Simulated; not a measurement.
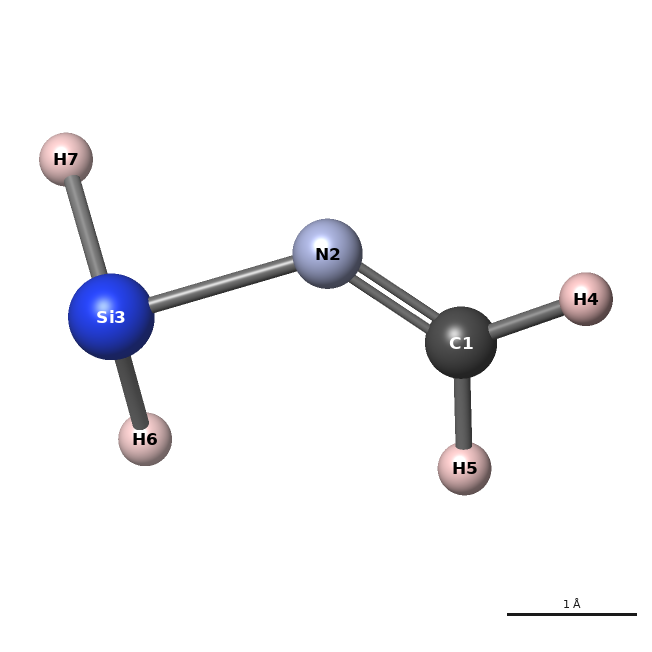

Orthographic view with a scale bar. Charge −1, singlet. The geometry was computed by an optimisation with PBE0-D4/def2-TZVPD. No frequency run is at hand to confirm it as a minimum.

Reconstruct the coordinates (Å) as seen: x to the right, y up, z towards the viewer, origin at the mean of the atomic positions.

```xyz
7
CH4NSi
C    1.19  -0.13   0.40
N    0.15   0.56   0.54
Si  -1.54   0.07   0.14
H    2.16   0.21   0.80
H    1.21  -1.11  -0.11
H   -1.28  -0.89  -1.06
H   -1.89   1.30  -0.71
```

Timing: the PBE0-D4/def2-TZVPD relaxation behind this (7 atoms in its input) took 36 s (wall time) on 2 threads of Arm Neoverse V2. The host was shared, and the program was a development build.
